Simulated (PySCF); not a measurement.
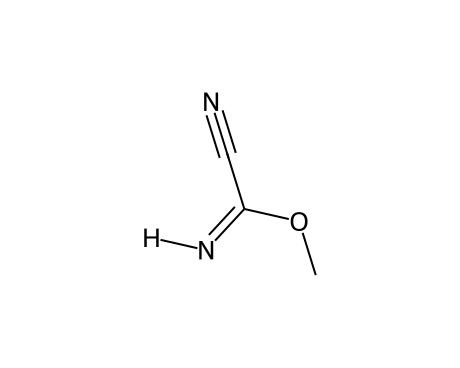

The picture comes from a calculation with PySCF.

A structural formula.

Q: Transcribe the drawing into SMILES.

A: [H]/N=C(\C#N)OC

Q: Give the formula, hydrogens included.

A: C3H4N2O.

Timing: the PBE0-D3(BJ)/def2-SVP geometry optimisation behind this (10 atoms in its input) took 25 s of wall time on one thread (processor not recorded).
